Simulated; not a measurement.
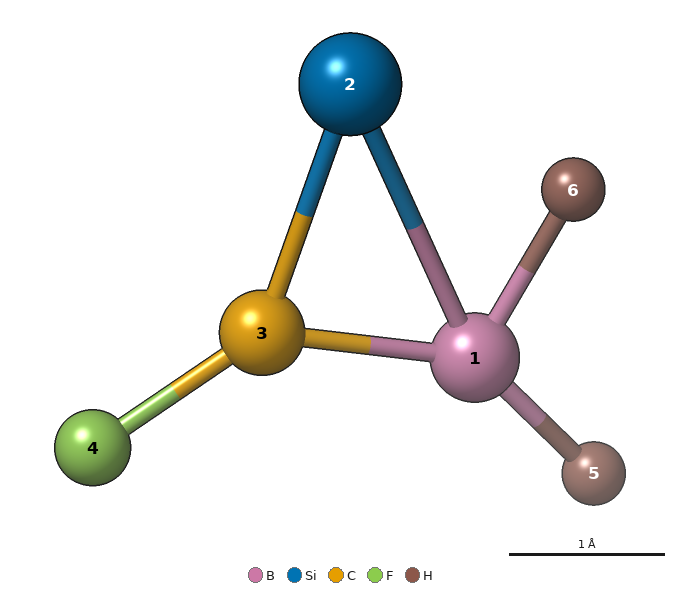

Orthographic view. Atoms fade into the background with distance from the viewer. Computed geometry: PBE-D4/def2-SVP optimisation. No frequency run is at hand to confirm it as a minimum.

Give the geometry as a Z-matrix, atoms in numerical order, with these reference atoms: 2 to 1; 3 to 1, 2; 4 to 3, 1, 2; 5 to 1, 3, 4; 6 to 1, 5, 3.

```
B  
Si   1   2.201
C    1   1.463   2    54.5
F    3   1.329   1   135.4   2  -179.8
H    1   1.208   3   144.4   4    -0.3
H    1   1.301   5   108.3   3   179.7
```

A run of the calculation behind this (6 atoms in its input) needed 14 s of wall time on 2 threads of Arm Neoverse V2. The host was shared, so the time is rough. The program was a development build.
